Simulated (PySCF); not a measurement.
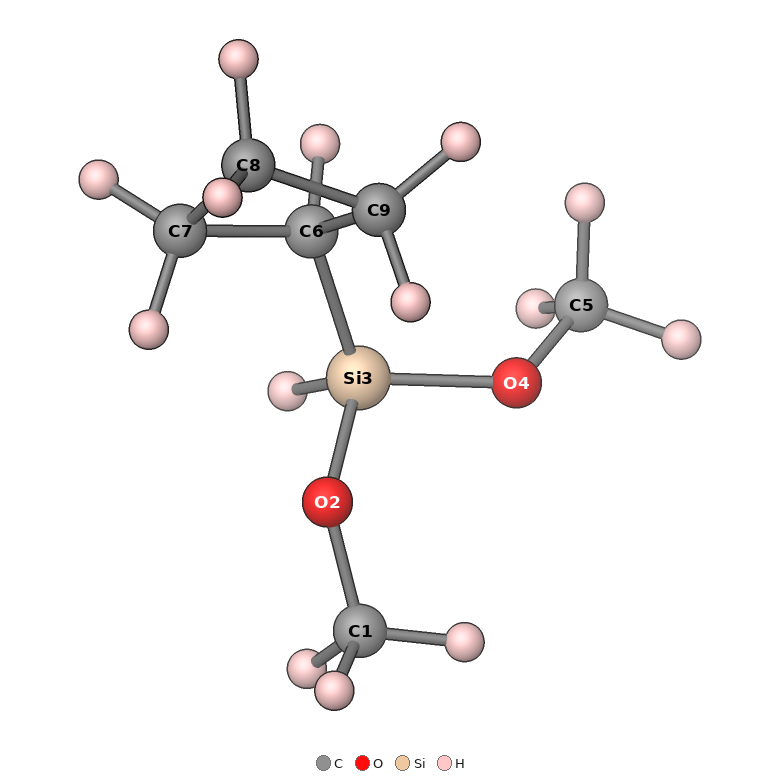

Atoms fade into the background with distance from the viewer. Computed geometry: PBE0-D3(BJ)/def2-SVP optimisation. No frequency run is at hand to confirm it as a minimum.

What is the conformation of the ring C6–C7–C8–C9?

It is puckered (butterfly). The Cremer–Pople amplitude Q is 0.24 Å.

Give the torsion angles round the ring, beginning with the bond from its second to its third atom.

−18°, 18°, −18°, 18°.

Timing: the PBE0-D3(BJ)/def2-SVP geometry optimisation behind this (23 atoms in its input) took 4.7 min on one thread of Arm Neoverse V1, with a peak memory of 0.91 GiB. The host was shared, so the time is rough.
